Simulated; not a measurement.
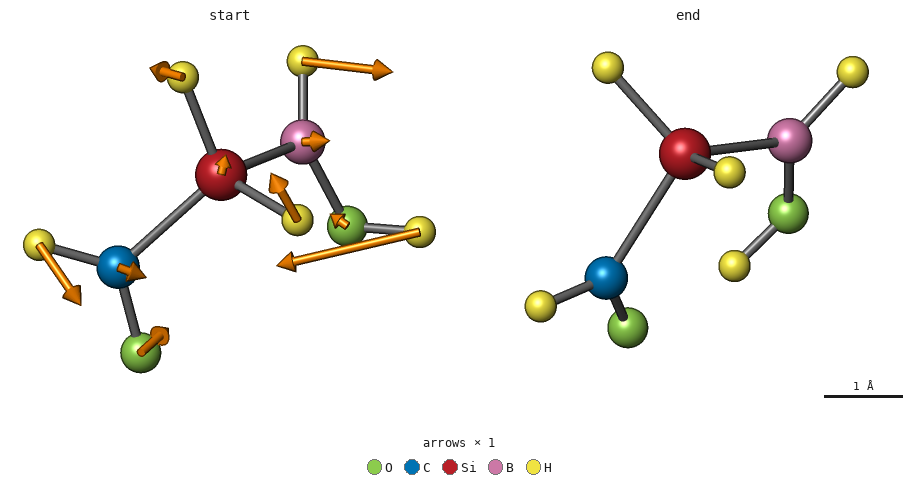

The structure of CH$_{5}$BO$_{2}$Si before (left) and after (right) a relaxation, at one scale. The orange arrows give the displacements, at their true length.

The picture is a ball-and-stick view, seen at a tilt.

The run was meant to prepare an end point of a later path (hydrogen shift) calculation, from a guessed geometry; whether the relaxed structure still is that end point isn't judged here.

Computed with RKS B3LYP-D4/cc-pVDZ.

Input
```yaml
crystal:
  periodic: [false, false, false]
  atoms:
    - { symbol: O, position_ang: [-1.7503, -0.697, 1.378] }
    - { symbol: C, position_ang: [-1.7912, -0.1616, 0.2501] }
    - { symbol: Si, position_ang: [-0.3247, 0.7364, -0.3616] }
    - { symbol: B, position_ang: [1.2926, -0.4717, -0.3987] }
    - { symbol: O, position_ang: [1.6678, -1.1468, 0.8117] }
    - { symbol: H, position_ang: [-2.6589, -0.2291, -0.39] }
    - { symbol: H, position_ang: [0.0344, 1.8551, 0.563] }
    - { symbol: H, position_ang: [-0.5028, 1.2702, -1.7075] }
    - { symbol: H, position_ang: [1.7717, -0.6833, -1.3757] }
    - { symbol: H, position_ang: [2.3445, -0.5234, 1.2338] }
basis:
  gaussian: { orbitals: cc-pVDZ }
hamiltonian:
  xc: b3lyp
  dispersion: d4
relax:
  f_tol: 0.02
  max_steps: 50
```

Command:
```bash
dft run input.yaml --threads 2 --pin off --max-ram 3072MiB --backend cpu --events-out ev --progress --plain --runs-dir out
```

**Summarise the run.**

The atom that moves furthest after the best rigid fit is H10 (1.94 Å). Largest moves by element: H 1.94 Å, O 0.76 Å, C 0.41 Å, B 0.39 Å, Si 0.28 Å. Near-neighbour distances that change, for instance: C2–Si3 1.825 → 1.954 Å, B4–H9 1.109 → 1.209 Å, B4–O5 1.436 → 1.344 Å, C2–H6 1.080 → 1.124 Å. Among the angles between lasting bonds that change: B4–Si3–H7 105.5° → 116.0°, B4–Si3–H8 107.4° → 116.4°, B4–O5–H10 103.7° → 112.0°. Among other motions, groups turn about B4–O5 by about 90°, Si3–B4 by about 60°, C2–Si3 by about 60°. After 25 accepted moves (30 points after the start) the energy has fallen by 37.4 kcal/mol. Largest force component: 3.8 eV/Å at the start, 0.007 eV/Å at the end. The line search rejected the trial steps at points 13, 20, 21, 24, 26 of the run, counted from 0. The forces were under the threshold at step 23 (counted from 0), but the run went on from there.

Run time: the B3LYP-D4/cc-pVDZ relaxation behind this (10 atoms in its input) took 90 s of wall time on 2 threads of Intel Xeon Platinum 8488C (Sapphire Rapids), with a peak memory of 0.22 GiB. The host was shared, so the time is rough. The program was a development build.
